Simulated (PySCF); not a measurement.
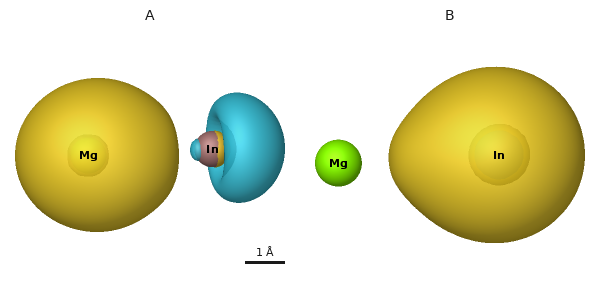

Figure 1: MgIn (charge +1). Two frontier orbitals, each drawn at the value that holds 80 % of its norm (yellow and cyan are the two phases), in no order; of a degenerate pair one member is drawn.

Core potentials replace the inner electrons of In.

Method: PySCF 2.14.0, PBE0/def2-SVP, non-relativistic Hamiltonian with scalar-relativistic core potentials where named, at a bond length of 3.322 Å.

Q: Label each orbital by symmetry, say whether it is occupied, and order them by energy.

A: Orbital B: σ, occupied, −14.54 eV; mainly on In (90 %).
Orbital A: σ, occupied, −10.17 eV; mainly on Mg (80 %).
